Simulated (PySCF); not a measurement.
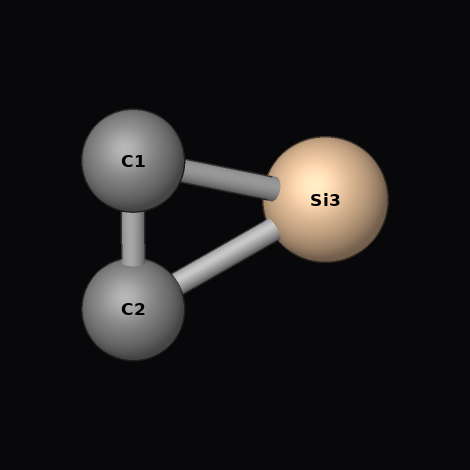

The questions are on ESP-fitted charges. Computed geometry: PBE0-D3(BJ)/def2-SVP optimisation. No frequency run is at hand to confirm it as a minimum. Properties computed with PBE0/pcSseg-1 in dichloromethane (IEF-PCM) (PySCF 2.14.0).

List the ESP-fitted charges.

```csv
atom,value (e)
C1,−0.19
C2,−0.19
Si3,0.38
```

Cost: the PBE0/pcSseg-1 NMR shielding run behind this (3 atoms in its input) needed 2 s of wall time on one thread of Arm Neoverse V1, with a peak memory of 0.32 GiB. The host was shared with other jobs, which can slow a run.
